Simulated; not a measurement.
# Li2Pt: what a guessed cell relaxes into, part 2 of 3

Aim: relax a trial structure of Li2Pt and see where it ends.

DFT PBE, scalar-relativistic, plane waves, PAW. Earlier steps stand in the parts before.

### Step 3. Coarse relaxation

input.yaml

```yaml
crystal:
  lattice:
    - [4.960192, 0.0, 0.0]
    - [-0.338772, 4.94861, 0.0]
    - [0.0, 0.0, 15.0]
  atoms:
    - { symbol: Li, position: [0.17889144, 0.51222477, 0.47258169] }
    - { symbol: Li, position: [0.51222477, 0.17889144, 0.47258169] }
    - { symbol: Pt, position: [0.69110888, 0.69110888, 0.52741831] }
  periodic: [true, true, false]
basis:
  ecutwfc: 420
kpoints:
  mp_grid: { grid: [4, 4, 1] }
hamiltonian:
  xc: pbe
scf:
  occupations: { method: gaussian, width: 0.1 }
  lower_state_search: "off"
output:
  forces: true
  stress: true
  eigenvalues: true
relax:
  adjacent_minimum: "off"
  f_tol: 0.04
  max_steps: 70
  cell: { stress_2d_tol: 0.16 }
```

Command:

```bash
$ dft run input.yaml --threads 1 --pin off --max-ram 2560MiB --backend cpu --events-out ev --progress --plain --runs-dir out
```

The program printed:

```text
Warning: crystal.periodic: the lattice vector that does not repeat stood 0.000° off the slab's normal, 15.000 Å along it as the deck builds it. The run solves the slab on a vector along the normal, 25.445 Å long, with every atom where it was (on the deck's vector they left 14.18 Å outside them, and the widest stretch free of ions among them is 0.82 Å). A fractional position that the run reports is one of the run's cell, which starts as this one, and not of the deck's: it goes into a deck with that cell's vectors. The slab on that cell runs as it stands in a deck that lists each atom with its symbol and moment, types crystal.periodic and leaves out crystal.checkpoint, crystal.saddle_side, crystal.structure_sha256, crystal.space_group, crystal.setting, crystal.reduce_to_primitive, crystal.supercell, crystal.defects and each atom's wyckoff. Where those keys changed the vectors of the plane, lay the indices of each lattice_plane and lattice_line anew on these rows. Along the normal they count this vector already. An outside_sphere can name other atoms there (type this run's as sites). In the order of the run's atom list the slab is: crystal.lattice: [[4.960192, 0.0, 0.0], [-0.338772, 4.94861, 0.0], [0.0, -0.0, 25.445098599999998]]; position: [0.17889144000000004, 0.51222477, 0.2785890305019294]; position: [0.5122247699999999, 0.17889144, 0.2785890305019294]; position: [0.69110888, 0.69110888, 0.310915464481635];
Warning: RAYON_NUM_THREADS=1 ignored (pool sized by the plan → 1); use --threads N
crystal.periodic: the lattice vector that does not repeat stood 0.000° off the slab's normal, 15.000 Å along it as the deck builds it. The run solves the slab on a vector along the normal, 25.445 Å long, with every atom where it was (on the deck's vector they left 14.18 Å outside them, and the widest stretch free of ions among them is 0.82 Å). A fractional position that the run reports is one of the run's cell, which starts as this one, and not of the deck's: it goes into a deck with that cell's vectors. The slab on that cell runs as it stands in a deck that lists each atom with its symbol and moment, types crystal.periodic and leaves out crystal.checkpoint, crystal.saddle_side, crystal.structure_sha256, crystal.space_group, crystal.setting, crystal.reduce_to_primitive, crystal.supercell, crystal.defects and each atom's wyckoff. Where those keys changed the vectors of the plane, lay the indices of each lattice_plane and lattice_line anew on these rows. Along the normal they count this vector already. An outside_sphere can name other atoms there (type this run's as sites). In the order of the run's atom list the slab is: crystal.lattice: [[4.960192, 0.0, 0.0], [-0.338772, 4.94861, 0.0], [0.0, -0.0, 25.445098599999998]]; position: [0.17889144000000004, 0.51222477, 0.2785890305019294]; position: [0.5122247699999999, 0.17889144, 0.2785890305019294]; position: [0.69110888, 0.69110888, 0.310915464481635];
Engine: dft, aarch64-unknown-linux-gnu
Pseudopotentials: kind: paw
Pseudopotential: Li, paw, valence charge 3, recommended cutoff 420 eV (normal), Li.paw
Pseudopotential: Pt, paw, valence charge 18, recommended cutoff 420 eV (normal), Pt.paw
Functional definition: PBE
  parameter kappa = 0.804
  parameter beta = 0.06672455060314922
  exchange = pbe_x(kappa = kappa, mu = beta*pi^2/3)
  correlation = pbe_c(beta = beta)
Crystal: 3 atoms, lattice volume = 624.577 Å³
Basis set: ecut = 420 eV, 12211 PW (Γ), exchange–correlation on 72×72×360 points (8 copies of the dense FFT grid, shifted against one another)
Bands: 16, of which v1, the nominal top of the filled ones, is band 12 counted from 1 (11 counted from 0)
Symmetry: 2 space group operations
Space group: Cm (ITA 8), of the structure as read, at distance tolerance 8.5e-5 Å
k-points: 7 of 16 (time reversal used)
Non-local potential: Li, projectors of the file, l = 0: 3, l = 1: 2, l = 2: 1
Non-local potential: Pt, projectors of the file, l = 0: 3, l = 1: 2, l = 2: 2, l = 3: 1
PAW form: soft (Blöchl's): semilocal exchange-correlation on the pseudo side does not see the compensation charge
PAW one-centre angular grid: Li, 110 points (default); XC on 64 Gauss nodes
PAW one-centre angular grid: Pt, 590 points (default); XC on 64 Gauss nodes
Initial density: superposition of atomic densities (neutral atoms: chi_scale 0, normalization atom), corrected by the library's trained network
Initial wavefunctions: pseudopotential atomic-orbital guess
Functional: x = pbe(κ = 0.804, μ = 0.2195149727645171), c = pbe(β = 0.06672455060314922)
SCF iter   1: F=—  HF=-12930.434136 eV  |F-HF|=—  |Δ(HF+E_count)|=         —  Δρ=3.40e-3  dr2=1.31e-1  ethr=1.77e-3  ⟨swp⟩=10.6  Hψ=854  notcnv=0
preconditioner: auto → Resta (q_TF=auto, 1.585 Å⁻¹)  ε∞=3.2  [insulator: Δε(μ)=0.855 eV  Ē_g=3.444 eV  σ=0.100 eV  W_gap=1.00  n_scr=40 (ndim 8)  ℏωp=5.1 eV  f_vac=0.798  D(μ)=0.00/eV (n_scr^D=0)  ε∞_Penn≈3.2  vacuum switching on, ρ_ref=8.6e-4 e/Å³]
SCF iter   2: F=—  HF=-12930.450702 eV  |F-HF|=—  |Δ(HF+E_count)|=   1.66e-2  Δρ=4.44e-3  dr2=2.83e-1  ethr=5.46e-4  ⟨swp⟩=2.0  Hψ=238  notcnv=0
SCF iter   3: F=—  HF=-12930.422943 eV  |F-HF|=—  |Δ(HF+E_count)|=   2.78e-2  Δρ=1.31e-3  dr2=9.50e-3  ethr=5.46e-4  ⟨swp⟩=2.1  Hψ=152  notcnv=0
SCF iter   4: F=—  HF=-12930.423773 eV  |F-HF|=—  |Δ(HF+E_count)|=   8.30e-4  Δρ=4.54e-4  dr2=2.33e-3  ethr=3.96e-5  ⟨swp⟩=2.0  Hψ=170  notcnv=0
SCF iter   5: F=—  HF=-12930.423855 eV  |F-HF|=—  |Δ(HF+E_count)|=   8.17e-5  Δρ=9.34e-5  dr2=8.82e-5  ethr=9.71e-6  ⟨swp⟩=2.3  Hψ=157  notcnv=0
SCF iter   6: F=—  HF=-12930.424006 eV  |F-HF|=—  |Δ(HF+E_count)|=   1.51e-4  Δρ=5.31e-5  dr2=4.63e-5  ethr=3.68e-7  ⟨swp⟩=2.1  Hψ=177  notcnv=0
SCF iter   7: F=—  HF=-12930.424020 eV  |F-HF|=—  |Δ(HF+E_count)|=   1.46e-5  Δρ=2.01e-5  dr2=5.87e-6  ethr=1.93e-7  ⟨swp⟩=2.1  Hψ=145  notcnv=0
SCF iter   8: F=-12930.424021 eV  HF=-12930.424021 eV  |F-HF|=6.28e-8  |Δ(HF+E_count)|=   5.17e-7  Δρ=2.17e-6  dr2=5.26e-8  ethr=4.17e-10  ⟨swp⟩=8.9  Hψ=666  notcnv=0
SCF 1 converged in 8 iterations: F = -12930.424021 eV  dr2 = 5.26e-8
relax step   1: F+E_penalty+E_count = -12930.42402067 eV  Δ(F+E_penalty+E_count) = +0.000e0 eV  max|allowed force component| = 1.177e0 eV/Å  Δτ_max = 0.0000 Å  P = -2.055 N/m  Ω = 624.577 Å³  fix = [c, alpha, beta]  reactions: c -0.000 N/m; alpha +0.000, beta +0.000 N/m/rad  (8 SCF iters, dr2 threshold 1.00e-7 eV, accepted)
Crystal: 3 atoms, lattice volume = 615.787 Å³
Basis set: ecut = 420 eV, 12043 PW (Γ), exchange–correlation on 72×72×360 points (8 copies of the dense FFT grid, shifted against one another)
Initial density: handed on by an earlier stage of this run
Initial wavefunctions: those handed on with the density
iter 1 solved again at ethr=1.96e-4 eV; its pass at ethr=3.10e-3 eV (dr2=4.70e-2 eV) is discarded
SCF iter   1: F=—  HF=-12931.018505 eV  |F-HF|=—  |Δ(HF+E_count)|=         —  Δρ=3.40e-3  dr2=8.97e-2  ethr=1.96e-4  ⟨swp⟩=1.6  Hψ=847  notcnv=0
eigensolver tolerance schedule calibrated: the retry pair's looser diagonalisation under-reported the residual by θ = 0.48 (0.40/decade); ethr = c·dr2/N_el runs at the constant in force after the calibration composes with the one it found (an armed cap, an earlier calibration), c = 6.4e-3
preconditioner: auto → Resta (q_TF=auto, 1.589 Å⁻¹)  ε∞=3.1  [insulator: Δε(μ)=0.781 eV  Ē_g=3.540 eV  σ=0.100 eV  W_gap=1.00  n_scr=40 (ndim 8)  ℏωp=5.2 eV  f_vac=0.807  D(μ)=0.00/eV (n_scr^D=0)  ε∞_Penn≈3.1  vacuum switching on, ρ_ref=9.1e-4 e/Å³]
SCF iter   2: F=—  HF=-12931.009876 eV  |F-HF|=—  |Δ(HF+E_count)|=   8.63e-3  Δρ=2.06e-3  dr2=3.49e-2  ethr=2.37e-5  ⟨swp⟩=3.9  Hψ=269  notcnv=0
SCF iter   3: F=—  HF=-12931.007753 eV  |F-HF|=—  |Δ(HF+E_count)|=   2.12e-3  Δρ=1.28e-3  dr2=1.88e-2  ethr=9.23e-6  ⟨swp⟩=2.6  Hψ=216  notcnv=0
SCF iter   4: F=—  HF=-12931.006112 eV  |F-HF|=—  |Δ(HF+E_count)|=   1.64e-3  Δρ=2.46e-4  dr2=7.38e-4  ethr=4.98e-6  ⟨swp⟩=2.1  Hψ=222  notcnv=0
SCF iter   5: F=—  HF=-12931.006359 eV  |F-HF|=—  |Δ(HF+E_count)|=   2.47e-4  Δρ=1.09e-4  dr2=9.72e-5  ethr=1.95e-7  ⟨swp⟩=3.0  Hψ=256  notcnv=0
SCF iter   6: F=—  HF=-12931.006419 eV  |F-HF|=—  |Δ(HF+E_count)|=   5.96e-5  Δρ=3.33e-5  dr2=1.51e-5  ethr=2.57e-8  ⟨swp⟩=2.7  Hψ=207  notcnv=0
SCF iter   7: F=—  HF=-12931.006421 eV  |F-HF|=—  |Δ(HF+E_count)|=   2.04e-6  Δρ=1.28e-5  dr2=2.92e-6  ethr=4.00e-9  ⟨swp⟩=3.0  Hψ=212  notcnv=0
SCF iter   8: F=-12931.006421 eV  HF=-12931.006421 eV  |F-HF|=8.44e-8  |Δ(HF+E_count)|=   4.67e-8  Δρ=4.17e-6  dr2=1.70e-7  ethr=7.94e-11  ⟨swp⟩=7.0  Hψ=663  notcnv=0
SCF 2 converged in 8 iterations: F = -12931.006421 eV  dr2 = 1.70e-7
relax step   2: F+E_penalty+E_count = -12931.00642101 eV  Δ(F+E_penalty+E_count) = -5.824e-1 eV  max|allowed force component| = 6.184e-1 eV/Å  Δτ_max = 0.1950 Å  P = -1.626 N/m  Ω = 615.787 Å³  energy of the carried Pulay correction = +8.437e-5 eV  fix = [c, alpha, beta]  reactions: c -0.000 N/m; alpha +0.000, beta +0.000 N/m/rad  (8 SCF iters, dr2 threshold 3.00e-7 eV, accepted)
Crystal: 3 atoms, lattice volume = 587.929 Å³
Basis set: ecut = 420 eV, 11429 PW (Γ), exchange–correlation on 72×72×360 points (8 copies of the dense FFT grid, shifted against one another)
iter 1 solved again at ethr=2.46e-4 eV; its pass at ethr=3.10e-3 eV (dr2=5.89e-2 eV) is discarded
SCF iter   1: F=—  HF=-12931.312804 eV  |F-HF|=—  |Δ(HF+E_count)|=         —  Δρ=3.60e-3  dr2=6.05e-2  ethr=2.46e-4  ⟨swp⟩=2.0  Hψ=842  notcnv=0
preconditioner: auto → Resta (q_TF=auto, 1.601 Å⁻¹)  ε∞=2.9  [insulator: Δε(μ)=0.862 eV  Ē_g=3.878 eV  σ=0.100 eV  W_gap=1.00  n_scr=40 (ndim 8)  ℏωp=5.3 eV  f_vac=0.807  D(μ)=0.00/eV (n_scr^D=0)  ε∞_Penn≈2.9  vacuum switching on, ρ_ref=1.1e-3 e/Å³]
SCF iter   2: F=—  HF=-12931.306848 eV  |F-HF|=—  |Δ(HF+E_count)|=   5.96e-3  Δρ=1.90e-3  dr2=2.06e-2  ethr=2.46e-4  ⟨swp⟩=2.1  Hψ=152  notcnv=0
SCF iter   3: F=—  HF=-12931.307041 eV  |F-HF|=—  |Δ(HF+E_count)|=   1.93e-4  Δρ=1.20e-3  dr2=1.41e-2  ethr=8.57e-5  ⟨swp⟩=2.1  Hψ=160  notcnv=0
SCF iter   4: F=—  HF=-12931.306016 eV  |F-HF|=—  |Δ(HF+E_count)|=   1.02e-3  Δρ=2.37e-4  dr2=6.77e-4  ethr=5.87e-5  ⟨swp⟩=2.3  Hψ=161  notcnv=0
SCF iter   5: F=—  HF=-12931.306133 eV  |F-HF|=—  |Δ(HF+E_count)|=   1.17e-4  Δρ=1.22e-4  dr2=7.99e-5  ethr=2.82e-6  ⟨swp⟩=2.6  Hψ=168  notcnv=0
SCF iter   6: F=—  HF=-12931.306202 eV  |F-HF|=—  |Δ(HF+E_count)|=   6.83e-5  Δρ=3.25e-5  dr2=8.45e-6  ethr=3.33e-7  ⟨swp⟩=2.1  Hψ=158  notcnv=0
SCF iter   7: F=—  HF=-12931.306208 eV  |F-HF|=—  |Δ(HF+E_count)|=   5.89e-6  Δρ=8.82e-6  dr2=1.23e-6  ethr=3.52e-8  ⟨swp⟩=2.7  Hψ=186  notcnv=0
SCF iter   8: F=-12931.306208 eV  HF=-12931.306208 eV  |F-HF|=2.12e-8  |Δ(HF+E_count)|=   2.96e-7  Δρ=3.74e-6  dr2=8.59e-8  ethr=1.25e-9  ⟨swp⟩=10.0  Hψ=590  notcnv=0
SCF 3 converged in 8 iterations: F = -12931.306208 eV  dr2 = 8.59e-8
relax step   3: F+E_penalty+E_count = -12931.30620802 eV  Δ(F+E_penalty+E_count) = -2.998e-1 eV  max|allowed force component| = 2.953e-1 eV/Å  Δτ_max = 0.1949 Å  P = -0.743 N/m  Ω = 587.929 Å³  energy of the carried Pulay correction = +3.598e-4 eV  fix = [c, alpha, beta]  reactions: c -0.000 N/m; alpha +0.000, beta +0.000 N/m/rad  (8 SCF iters, dr2 threshold 3.00e-7 eV, accepted)
[... 15 lines left out ...]
relax step   4: F+E_penalty+E_count = -12931.32594655 eV  Δ(F+E_penalty+E_count) = -1.974e-2 eV  max|allowed force component| = 5.780e-1 eV/Å  Δτ_max = 0.1944 Å  P = -0.445 N/m  Ω = 571.652 Å³  energy of the carried Pulay correction = +5.268e-4 eV  fix = [c, alpha, beta]  reactions: c -0.000 N/m; alpha +0.000, beta +0.000 N/m/rad  (9 SCF iters, dr2 threshold 3.00e-7 eV, accepted)
[... 13 lines left out ...]
relax step   5: F+E_penalty+E_count = -12931.42217508 eV  Δ(F+E_penalty+E_count) = -9.623e-2 eV  max|allowed force component| = 3.240e-1 eV/Å  Δτ_max = 0.1272 Å  P = -0.438 N/m  Ω = 554.121 Å³  energy of the carried Pulay correction = +7.117e-4 eV  fix = [c, alpha, beta]  reactions: c -0.000 N/m; alpha +0.000, beta +0.000 N/m/rad  (8 SCF iters, dr2 threshold 3.00e-7 eV, accepted)
[... 15 lines left out ...]
relax step   6: F+E_penalty+E_count = -12931.46969135 eV  Δ(F+E_penalty+E_count) = -4.752e-2 eV  max|allowed force component| = 1.516e-1 eV/Å  Δτ_max = 0.1923 Å  P = -0.281 N/m  Ω = 519.125 Å³  energy of the carried Pulay correction = +1.098e-3 eV  fix = [c, alpha, beta]  reactions: c -0.000 N/m; alpha +0.000, beta +0.000 N/m/rad  (9 SCF iters, dr2 threshold 3.00e-7 eV, accepted)
[... 12 lines left out ...]
relax step   7: F+E_penalty+E_count = -12931.48158304 eV  Δ(F+E_penalty+E_count) = -1.189e-2 eV  max|allowed force component| = 3.517e-2 eV/Å  Δτ_max = 0.0611 Å  P = +0.047 N/m  Ω = 511.421 Å³  energy of the carried Pulay correction = +1.186e-3 eV  fix = [c, alpha, beta]  reactions: c +0.000 N/m; alpha -0.000, beta -0.000 N/m/rad  (7 SCF iters, dr2 threshold 3.00e-7 eV, accepted)
Basis set: ecut = 420 eV, 10057 PW (Γ), exchange–correlation on 60×60×360 points (8 copies of the dense FFT grid, shifted against one another)
Initial wavefunctions: pseudopotential atomic-orbital guess (no wavefunctions were taken with the density)
iter 1 solved again at ethr=6.79e-6 eV; its pass at ethr=3.10e-3 eV (dr2=1.63e-3 eV) is discarded
SCF iter   1: F=—  HF=-12931.480294 eV  |F-HF|=—  |Δ(HF+E_count)|=         —  Δρ=1.02e-4  dr2=8.46e-6  ethr=6.79e-6  ⟨swp⟩=3.3  Hψ=1077  notcnv=0
eigensolver tolerance schedule: the retry pair's looser diagonalisation over-reported the residual by 191.54 of it (diagonalisation noise at 0.73 of the residual, at the tolerance the schedule requests for it); recorded, not acted on — ethr = c·dr2/N_el stays at c = 1.0e-1
preconditioner: auto → Resta (q_TF=auto, 1.639 Å⁻¹)  ε∞=2.9  [insulator: Δε(μ)=1.277 eV  Ē_g=4.108 eV  σ=0.100 eV  W_gap=1.00  n_scr=40 (ndim 8)  ℏωp=5.7 eV  f_vac=0.804  D(μ)=0.00/eV (n_scr^D=0)  ε∞_Penn≈2.9  vacuum switching on, ρ_ref=1.2e-3 e/Å³]
SCF iter   2: F=—  HF=-12931.480290 eV  |F-HF|=—  |Δ(HF+E_count)|=   3.80e-6  Δρ=5.01e-5  dr2=3.08e-6  ethr=3.53e-8  ⟨swp⟩=3.1  Hψ=233  notcnv=0
SCF iter   3: F=—  HF=-12931.480285 eV  |F-HF|=—  |Δ(HF+E_count)|=   5.24e-6  Δρ=2.29e-5  dr2=3.44e-6  ethr=1.28e-8  ⟨swp⟩=2.3  Hψ=156  notcnv=0
SCF iter   4: F=—  HF=-12931.480298 eV  |F-HF|=—  |Δ(HF+E_count)|=   1.33e-5  Δρ=3.59e-6  dr2=1.90e-8  ethr=1.28e-8  ⟨swp⟩=2.7  Hψ=164  notcnv=0
SCF iter   5: F=—  HF=-12931.480259 eV  |F-HF|=—  |Δ(HF+E_count)|=   3.95e-5  Δρ=1.06e-6  dr2=5.34e-9  ethr=7.93e-11  ⟨swp⟩=2.4  Hψ=206  notcnv=0
SCF iter   6: F=-12931.480259 eV  HF=-12931.480259 eV  |F-HF|=2.84e-10  |Δ(HF+E_count)|=   1.98e-9  Δρ=2.14e-7  dr2=2.09e-10  ethr=1.09e-12  ⟨swp⟩=16.7  Hψ=780  notcnv=0
SCF 8 converged in 6 iterations: F = -12931.480259 eV  dr2 = 2.09e-10
relax step   8: F+E_penalty+E_count = -12931.48025900 eV  Δ(F+E_penalty+E_count) = +1.324e-3 eV  max|allowed force component| = 3.556e-2 eV/Å  Δτ_max = 0.0000 Å  P = +0.046 N/m  Ω = 511.421 Å³  fix = [c, alpha, beta]  reactions: c +0.000 N/m; alpha -0.000, beta -0.000 N/m/rad  stress off target by 9.06e-2 N/m on what of the cell is left free  SCF on the basis re-selected at this cell (its energy is not comparable with the rows above)  (6 SCF iters)
basis re-selected at this cell: Δ(F+E_penalty+E_count) = +1.324e-3 eV, ΔP = -0.001 N/m vs the last step (what re-selecting the basis moved, of the pressure what is left beyond the Pulay correction that the steps carried, after the strain that the cell walked since its last selection, with what the two solves' SCF thresholds leave and, on support functions, any second-order correction that the steps lacked; it is no measure of the basis error at this ecutwfc). The dense FFT grid was sized anew with the basis: this SCF ran on 30×30×180 points, the steps before it on 36×36×180, so part of this shift can come from that change (see relax.cell in the input reference). This SCF's stress stands 9.06e-2 N/m from its target on what of the cell is left free (relax.cell.stress_2d_tol is 1.60e-1 N/m) and its largest allowed force component is 3.56e-2 eV/Å (relax.f_tol is 4.00e-2 eV/Å): within both
SCF converged after 6 iterations
Free energy (F): -12931.480259 eV
Harris-Foulkes:  -12931.480259 eV  (|F-HF|=2.84e-10)
Internal energy: -12931.480259 eV  (E = F + TS)
E sigma→0 (E₀):  -12931.480259 eV
Fermi energy:    -4.077331 eV
--- Per-component energies (eV) ---
  E_band       = -788.141364
  E_kinetic    = 686.999198
  E_local      = -18039.557415  (includes V_loc(G=0)·N_el)
  E_nonlocal   = 136.225481
  E_hartree    = 8537.591202
  E_xc         = -282.155251
  E_vxc        = -328.580105  (∫ρ·V_xc dr)
  E_paw        = -9498.264257  (= ΣΔE_a)
  E_vpaw       = -318.411591  (= ΣTr[D̂ρ^β])
  E_aug_tail   = 0.000241  (compensation charges beyond the density's cutoff)
  E_ewald      = 5527.680541
  E_smearing   = -0.000000  (= −TS)
  E_closure    = 0.000000  (closes the sum)
  Σ components = -12931.480259   (vs F -12931.480259, Δ=0.00e0)
--- Forces (eV/Å), atoms counted from 1 ---
  atom   1  Li     0.00484686    -0.00751800    -0.01777908
  atom   2  Li    -0.00783148     0.00432207    -0.01777908
  atom   3  Pt     0.00298691     0.00319837     0.03555359
  max |Σ_I F_I| component: 4.57e-6 eV/Å
--- 2D stress c σ (N/m, compression-positive) ---
        0.043382       0.044086      -0.000000
        0.044086       0.049418      -0.000000
       -0.000000      -0.000000       0.000000
  P = ½ c Tr σ = 0.0464 N/m
--- Band table (eV; the first three rows and the last of 7) ---
  k-point 0: bands = ["-100.0301", "-54.3626", "-54.3557", "-54.2478", "-49.7970", "-49.7901", "-6.7432", "-5.4037", "-5.0439", "-5.0262", "-4.9772", "-4.9137", "-2.9106", "-0.8558 (-0.9025°)", "-0.3018", "-0.2391"]
  k-point 1: bands = ["-100.0301", "-54.3635", "-54.3564", "-54.2476", "-49.7952", "-49.7899", "-6.4344", "-5.3680", "-5.0797", "-5.0606", "-4.9842", "-4.8718", "-2.5121", "-2.0515 (-2.0515°)", "-0.3993", "0.2638"]
  k-point 2: bands = ["-100.0301", "-54.3645", "-54.3569", "-54.2474", "-49.7935", "-49.7896", "-6.0055", "-5.2464", "-5.1558", "-5.1082", "-4.9837", "-4.7950", "-3.4363", "-1.4022", "-0.5420", "0.8680"]
  k-point 6: bands = ["-100.0301", "-54.3658", "-54.3588", "-54.2469", "-49.7899", "-49.7892", "-5.6636", "-5.4596", "-5.1485", "-4.9894", "-4.9709", "-4.7130", "-1.6395", "-1.5099", "-1.1155", "0.0937"]
  ° read free of the cell's end (the report's vacuum.weakly_bound_levels)
--- Relaxed structure (7 steps of the walk, 7 accepted, 1 SCFs on fresh bases) ---
  F+E_penalty+E_count = -12931.48025900 eV   max|allowed force component| = 3.556e-2 eV/Å   (the final SCF, on the basis selected at the relaxed cell)
  cell:  # Å, volume = 511.4206 Å³
    - [4.482175429737014, 0.11185020661955122, 5.382912920825139e-82]
    - [-0.19453531526176254, 4.479348508742653, 1.0307384876273582e-83]
    - [2.7613597661702932e-81, 2.420364159810799e-82, 25.445098599999998]
  atoms:
    - { symbol: Li, position: [0.1266003195258332, 0.629019637280776, 0.27829394880238734] }
    - { symbol: Li, position: [0.6290196372807756, 0.1266003195258332, 0.27829394880238734] }
    - { symbol: Pt, position: [0.6266051331933911, 0.626605133193391, 0.31150562788071895] }
```

It took 53 s on 1 thread of Arm Neoverse V2, shared host; peak memory 0.57 GiB.

Relaxation path:

```tsv
step	energy from step 1 (eV/cell)	largest force component (eV/Å)	area (Å²)
1	0.0000	1.1768	24.546
2	-0.5824	0.6184	24.201
3	-0.8822	0.2953	23.106
4	-0.9019	0.5780	22.466
5	-0.9982	0.3240	21.777
6	-1.0457	0.1516	20.402
7	-1.0576	0.0352	20.099
8	-1.0562	0.0356	20.099
```

Step 1 is the start. The plane-wave basis is chosen anew at step 8, where the geometry repeats and the energy can jump. The program itself set the box along c to 25.4 Å, to cut off the images.

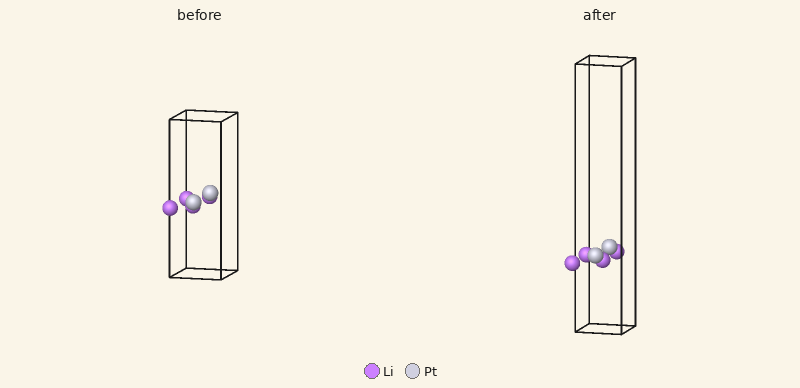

The sheet before (left) and after (right) the relaxation, at one scale.

```tsv
	before	after
a (Å)	4.960	4.484
b (Å)	4.960	4.484
γ (°)	93.9	91.1
area (Å²/atom)	8.18	6.70
thickness between outermost nuclei (Å)	0.82	0.85
shortest distance (Å)	2.417	2.396
layer group	cm11 (No. 13)	cm11 (No. 13)
```

(Part 2 of 3 ends here.)
